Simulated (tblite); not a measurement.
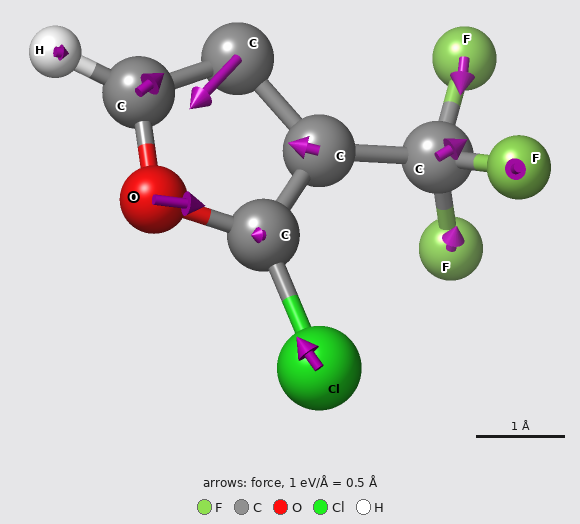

Starting geometry of C$_{5}$HClF$_{3}$O (multiplicity 2) with the computed forces as purple arrows. A ball-and-stick model, seen at a tilt.

Computed with tblite 0.8.0, GFN2-xTB geometry optimisation, gas phase. 

Question: Is this structure relaxed? If not, where do the atoms go?

Answer: It isn't relaxed: the largest force vector, on a C atom, is 1.93 eV/Å. The final displacements follow the starting forces only in part (cosine between the two patterns 0.59). The Cl atom moves most after the best rigid fit: 0.091 Å. Largest moves by element: Cl 0.091 Å, C 0.047 Å, F 0.039 Å, O 0.033 Å, H 0.011 Å. Among the contacts that change: C–Cl 1.726 → 1.689 Å, C–C 1.380 → 1.347 Å, C–F 1.363 → 1.334 Å, C–O 1.363 → 1.337 Å. Among the angles between lasting bonds that change: O–C–Cl 122.3° → 118.6°, C–C–Cl 127.0° → 130.3°, C–C–C 106.5° → 108.9°. The energy falls by 2.82 kcal/mol in 24 geometry steps.

Cost: the GFN2-xTB geometry optimisation behind this (11 atoms in its input) took 0.16 s of wall time on one thread of Arm Neoverse V1, with a peak memory of 0.18 GiB. The host was shared with other jobs, which can slow a run.
